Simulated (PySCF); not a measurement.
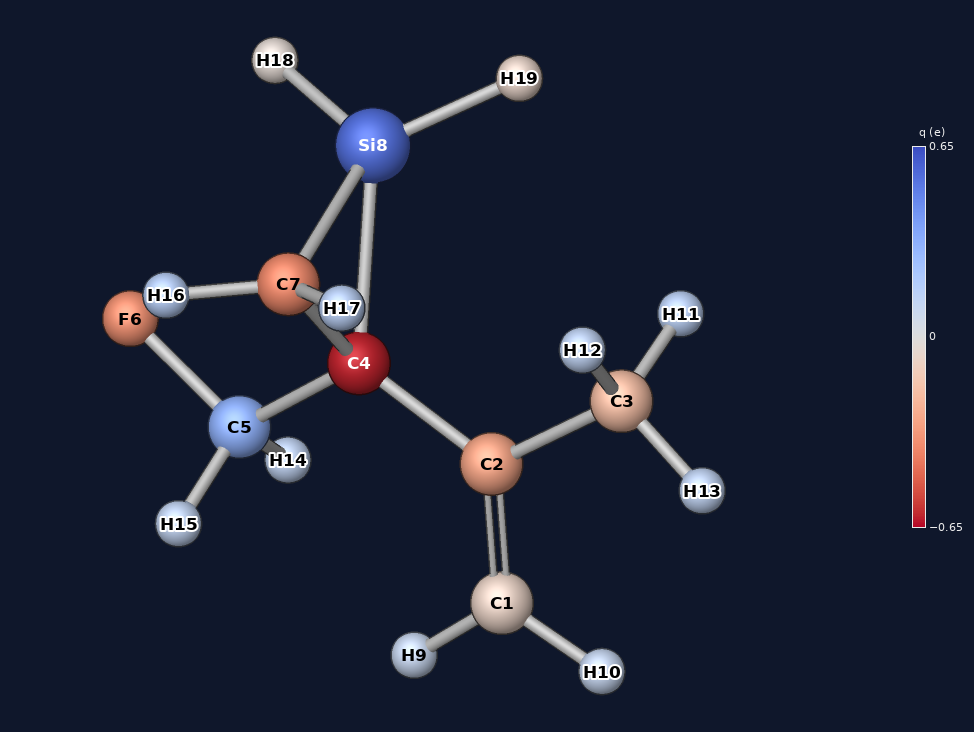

Atoms are coloured by their Mulliken charges. Computed geometry: GFN2-xTB optimisation. No frequency run is at hand to confirm it as a minimum. Properties computed with PBE0/pcSseg-1, gas phase (PySCF 2.14.0).

Which atom carries the highest charge (most positive or least negative)?

Answer. Si8 (0.53 e).

And the lowest?

Answer. C4 (−0.61 e).

Give the Mulliken charges atom by atom.

```
atom  value (e)
  C1      −0.07
  C2      −0.28
  C3      −0.18
  C4      −0.61
  C5       0.30
  F6      −0.34
  C7      −0.37
 Si8       0.53
  H9       0.10
 H10       0.10
 H11       0.14
 H12       0.12
 H13       0.12
 H14       0.12
 H15       0.11
 H16       0.15
 H17       0.15
 H18      −0.03
 H19      −0.07
```

Mulliken values depend strongly on the basis set and can even reverse the polarity of a bond. The geometry is semi-empirical. Around Si such bond lengths and angles can be off by a tenth of an ångström or more and by several degrees, and values that hang on the shape move with them.

Cost: the PBE0/pcSseg-1 NMR shielding run behind this (19 atoms in its input) needed 70 s (wall time) on one thread of Arm Neoverse N1, with a peak memory of 0.89 GiB. The host was shared with other jobs, which can slow a run.
